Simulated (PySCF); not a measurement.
# One shape, several levels: singlet [N2H3]+

We compute a comparison of 6 runs (HF/STO-3G, HF/3-21G, PBE/def2-TZVP, PBE0/def2-TZVP, SVWN5/def2-TZVP, wB97X/def2-TZVP) of singlet [N2H3]+. 

Program for the calculation: PySCF 2.14.0.

5 further runs of the same task are left out: 5 set aside as unsound or not needed.

## 1. The molecule

The species is [N2H3]+ (5 atoms), meant as a singlet with charge +1. SMILES of the parent species: `[NH]N`. Geometry: relaxed at GFN2-xTB. This is one conformer, not always the lowest. That shape belongs to the parent species and isn't relaxed for this state.

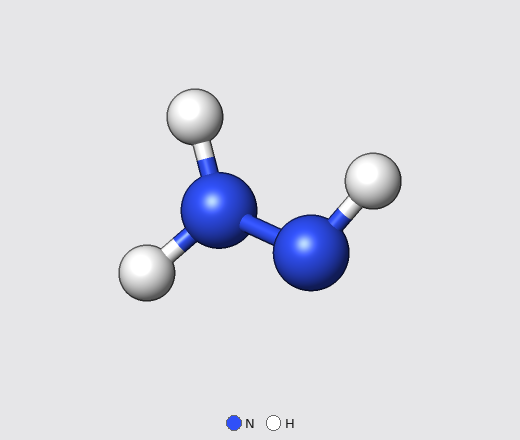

The structure, seen from a chosen angle (nitrogen blue, hydrogen white).

## 2. The energy at HF/STO-3G (run 1)

input.py reads:

```python
from pyscf import gto, scf

mol = gto.Mole()
mol.atom = '''
N     -0.174970    -0.805480     0.447260
N     -0.126270     0.251970    -0.365880
H      0.751750    -0.989150     0.831090
H     -1.043070     0.577800    -0.638700
H      0.592550     0.964850    -0.273770
'''
mol.charge = 1
mol.spin = 0
mol.verbose = 3
mol.max_memory = 1860
mol.basis = 'sto-3g'
mol.build()

mf = scf.RHF(mol)
mf.conv_tol = 1e-10
mf.kernel()
if not mf.converged:
    mf = mf.newton().run(mf.mo_coeff, mf.mo_occ)

e_final = mf.e_tot
print('E = %.10f Eh' % e_final)
```

Command:

```sh
OMP_NUM_THREADS=1 python input.py
```

The log of the run:

```text
converged SCF energy = -108.900599149479
E = -108.9005991495 Eh
```

Run time: 0.46 s. Hardware: 1 thread of Arm Neoverse V2, shared host; peak memory 0.099 GiB.

## 3. The energy at HF/3-21G (run 2)

job.py reads:

```python
from pyscf import gto, scf

mol = gto.M(
    atom='''
N   -0.174970  -0.805480   0.447260
N   -0.126270   0.251970  -0.365880
H    0.751750  -0.989150   0.831090
H   -1.043070   0.577800  -0.638700
H    0.592550   0.964850  -0.273770
''',
    charge=1,
    verbose=4,
    basis='3-21g',
    spin=0,
    max_memory=1860,
)

calc0 = scf.RHF(mol)
calc0.conv_tol = 1e-10
calc0.kernel()
if not calc0.converged:
    calc0 = calc0.newton().run(calc0.mo_coeff, calc0.mo_occ)

etot = calc0.e_tot
print('Final energy', etot)
```

Command:

```sh
OMP_NUM_THREADS=1 python job.py
```

The log of the run:

```text
PySCF version 2.14.0

[... 63 lines left out ...]
converged SCF energy = -109.654835596883
Final energy -109.654835596883
```

Wall time 0.46 s (1 thread of Arm Neoverse V2, shared host); peak memory 0.099 GiB.

## 4. The energy at PBE/def2-TZVP (run 3)

job.py reads:

```python
from pyscf import gto, dft

mol = gto.M(
    atom='''
N     -0.174970    -0.805480     0.447260
N     -0.126270     0.251970    -0.365880
H      0.751750    -0.989150     0.831090
H     -1.043070     0.577800    -0.638700
H      0.592550     0.964850    -0.273770
''',
    charge=1,
    verbose=4,
    basis='def2-tzvp',
    max_memory=1860,
)

ks = dft.RKS(mol, xc='pbe')
ks.grids.level = 5
ks.conv_tol = 1e-10
ks.kernel()
if not ks.converged:
    ks = ks.newton().run(ks.mo_coeff, ks.mo_occ)

etot = ks.e_tot
print('Final energy', etot)
```

Command:

```sh
OMP_NUM_THREADS=1 python job.py
```

The log of the run:

```text
PySCF version 2.14.0

[... 76 lines left out ...]
converged SCF energy = -110.847755151254
Final energy -110.84775515125412
```

It took 6.3 s on 1 thread of Arm Neoverse V2, shared host; peak memory 0.38 GiB.

Runs 4 to 5 aren't shown in full; the table further down has their settings and results.

## 5. A single-point energy at wB97X/def2-TZVP (run 6)

run.py reads:

```python
from pyscf import gto, dft

mol = gto.Mole()
mol.atom = '''
N     -0.330645    -1.522137     0.845199
N     -0.238616     0.476154    -0.691413
H      1.420602    -1.869223     1.570532
H     -1.971117     1.091884    -1.206968
H      1.119757     1.823302    -0.517350
'''
mol.unit = 'bohr'
mol.spin = 0
mol.verbose = 3
mol.charge = 1
mol.max_memory = 1860
mol.basis = 'def2-tzvp'
mol.build()

myscf = dft.RKS(mol, xc='wb97x')
myscf.conv_tol = 1e-10
myscf.grids.level = 5
myscf.kernel()
if not myscf.converged:
    myscf = myscf.newton().run(myscf.mo_coeff, myscf.mo_occ)

e_tot = myscf.e_tot
print('E(%s) = %.9f' % ('WB97X', e_tot))
```

Command:

```sh
OMP_NUM_THREADS=1 python run.py
```

The log of the run:

```text
converged SCF energy = -110.939271060976
E(WB97X) = -110.939271061
```

It took 10 s on 1 thread of Arm Neoverse V2, shared host; peak memory 0.38 GiB.

## 6. The series

```
run            level  integration grid  energy (Eh)  HOMO energy (eV)  LUMO energy (eV)  HOMO–LUMO gap (eV)  wall time
  1        HF/STO-3G                 –  -108.900599            -21.37             -5.08               16.29     0.46 s
  2         HF/3-21G                 –  -109.654836            -21.94             -6.36               15.58     0.46 s
  3    PBE/def2-TZVP                 5  -110.847755            -15.58            -12.63                2.95      6.3 s
  4   PBE0/def2-TZVP                 5  -110.842561            -17.40            -11.32                6.08      6.6 s
  5  SVWN5/def2-TZVP                 5  -110.063419            -15.57            -12.85                2.73      4.5 s
  6  wB97X/def2-TZVP                 5  -110.939271            -19.98             -8.79               11.19       10 s
```

## 7. What came out

| quantity | value |
| --- | --- |
| run 6: total energy | -110.93927 Eh |
| run 6: HOMO energy | -19.98 eV |
| run 6: LUMO energy | -8.79 eV |
| run 6: HOMO–LUMO gap | 11.19 eV |

**Reading.** The HOMO–LUMO gap runs from 2.73 eV (SVWN5/def2-TZVP) to 16.29 eV (HF/STO-3G). The two ends differ in method and basis. Totals of different functionals can't be ranked against each other. In run 1 the basis is minimal, so the values are rough. All runs together took 29 s, the longest 10 s.
